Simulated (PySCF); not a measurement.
C6H13NOSi2 (SMILES CCc1ccoc1N([SiH3])[SiH3])

Input file:

```
{"job": {"kind": "nmr", "xc": "PBE0", "basis": "pcSseg-1"}, "charge": 0, "multiplicity": 1}
C      2.319771    -1.093215     0.573968
C      1.688548    -0.773973    -0.782261
C      0.845333     0.456922    -0.706364
C      1.286609     1.763622    -1.066832
C      0.282584     2.621716    -0.768059
O     -0.764709     1.937263    -0.244099
C     -0.419046     0.629907    -0.205677
N     -1.374829    -0.191583     0.340246
Si    -2.546265     0.732551     1.269579
Si    -1.509811    -1.871314    -0.097216
H      1.544548    -1.249530     1.320716
H      2.929983    -1.991656     0.509163
H      2.948743    -0.268045     0.901228
H      1.092856    -1.626743    -1.113263
H      2.479322    -0.607984    -1.517661
H      2.238287     2.009850    -1.493900
H      0.175491     3.683277    -0.860975
H     -1.796763     1.560028     2.210703
H     -3.324305    -0.284090     1.972793
H     -3.398999     1.520892     0.381986
H     -1.378398    -1.996655    -1.551006
H     -0.483877    -2.652270     0.599678
H     -2.839826    -2.281984     0.337332
```

Command:

```sh
OMP_NUM_THREADS=1 python probes_run.py task.json out
```

Geometry: GFN2-xTB.

All numbers below come from PySCF, PBE0/pcSseg-1, SCF density, gas phase, non-relativistic.

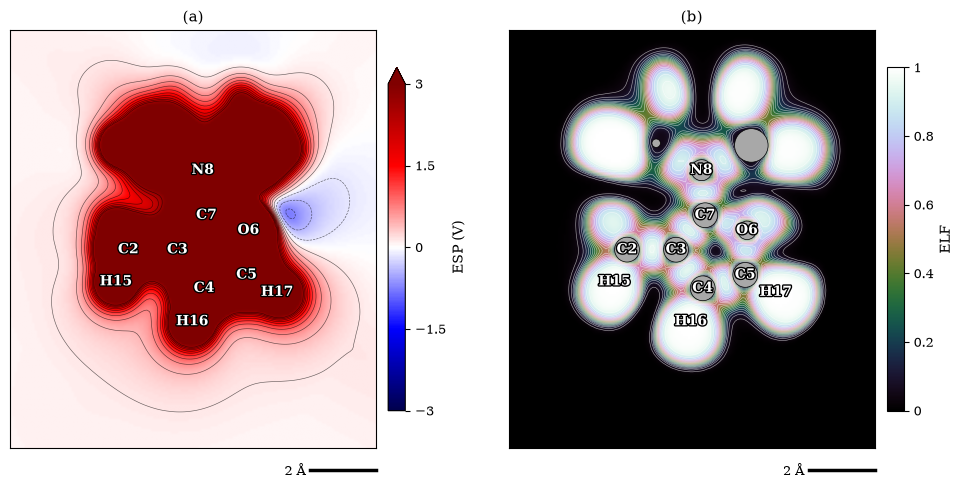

Figure 1. (a) electrostatic potential; (b) ELF on the plane of atoms O6, C7 and N8. Grey discs cover the atomic cores in the ELF map.

Q: Describe what can be read from this map.

A: The plane passes through C, O, N and H nuclei. C–O (1.35 Å): the ELF peaks at about 0.90 between the atoms (a polar covalent bond). C–C (1.35 Å): the ELF peaks at about 0.95 between the atoms, as expected for localised, covalent bonding. C–N (1.37 Å): the ELF peaks at about 0.90 between the atoms: localised, covalent bonding. C–H (1.07 Å): the ELF climbs to about 1 towards the hydrogen, as it does in any bond to H; an ordinary covalent bond to hydrogen. C–C (1.43 Å): the ELF peaks at about 0.95 between the atoms; a covalent bond. The ELF also peaks beside O6, away from the bonds: lone-pair regions. In this plane, outside the dense part of the molecule, the potential is most negative (−0.8 V) near O6.

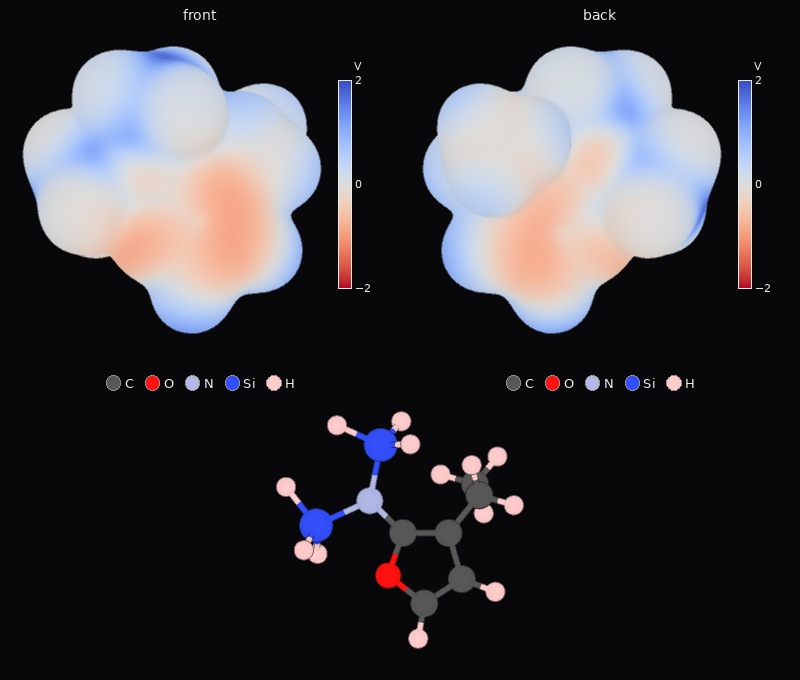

Figure 2. The molecular electrostatic potential painted on the density surface at 0.002 e/bohr³, seen from the front and from behind; red is negative and blue positive. The bare structure is drawn below in the same view.

Q: Which sites attract a positive test charge, and which a negative one?

A: A positive charge is drawn to the negative regions and a negative charge to the positive ones. The most negative region (about −0.8 V, or −18 kcal/mol for a unit charge) lies over the π face of C3, C4 and C5, the most positive (about +1.5 V, or +35 kcal/mol for a unit charge) over Si9 and Si10.

Q: What dipole moment does the calculation give?

A: Its dipole moment is 0.56 D.

The PBE0/pcSseg-1 NMR shielding run behind this (23 atoms in its input) took 2.4 min of wall time on one thread of Arm Neoverse N1, with a peak memory of 1.1 GiB. The host was shared with other jobs, which can slow a run.
